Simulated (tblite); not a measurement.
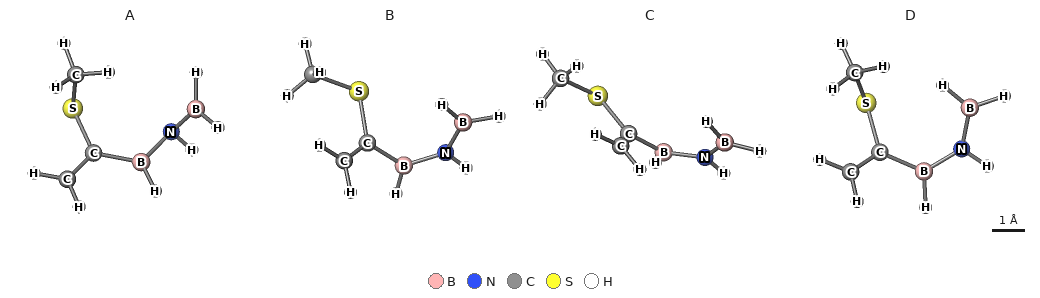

4 geometries from one relaxation of C₃H₉B₂NS, in shuffled order. Style: ball-and-stick. Shown face on.

The calculation used GFN2-xTB geometry optimisation, gas phase (tblite 0.8.0). 

Put them in the order of the run, from the start to the converged end.

Answer. A, D, B, C. They are steps 0, 51, 154, 231, at +189.6 kJ/mol, +18.7 kJ/mol, +2.81 kJ/mol relative to the last. The energy falls by 189.6 kJ/mol in 231 geometry steps. An H atom moves most after the best rigid fit: 2.77 Å. Largest moves by element: H 2.77 Å, C 1.63 Å, B 1.18 Å, N 0.98 Å, S 0.43 Å. Among the contacts that change: B–N 1.540 → 1.414 Å, B–N 1.512 → 1.409 Å, H–N 1.047 → 1.012 Å, C–H 1.106 → 1.086 Å. Bond angles that change, for instance: B–N–B 107.9° → 130.8°, C–S–C 93.9° → 104.4°, B–C–S 120.0° → 112.5°. Groups turn about B–C by about 135°, C–S by about 85°. The run took 4.4 s on 1 thread of Intel(R) Xeon(R) Processor @ 2.50GHz, on a shared host.
